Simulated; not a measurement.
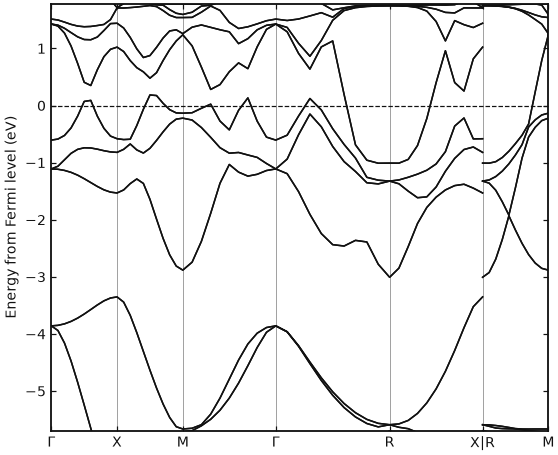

Band structure of LaTl₃, space group Pm-3m (No. 221), 4 atoms in the cell, AuCu3 type. DFT PBE, spin-orbit coupling, plane waves, PAW, 6×6×6 k mesh, 420 eV cutoff. Energies are counted from the Fermi level.

A metal: 4 spinor bands cross the Fermi level along this path (the two partners of a degenerate pair count as two). The last band that the electron count would fill rises to 0.18 eV above the Fermi level between X and M, leaving holes there, and the next band dips to 1.01 eV below it at R, holding electrons: an overlap of 1.20 eV. Bands cross the Fermi level on every line of the path. At Γ the nearest levels lie 0.60 eV below and 1.43 eV above the Fermi level.

Run time: the PBE single point with spin-orbit coupling behind this (4 atoms in its input) took 36 s of wall time on 8 threads of Arm Neoverse V1, with a peak memory of 1.4 GiB. The host was shared with other jobs. The program was a development build.
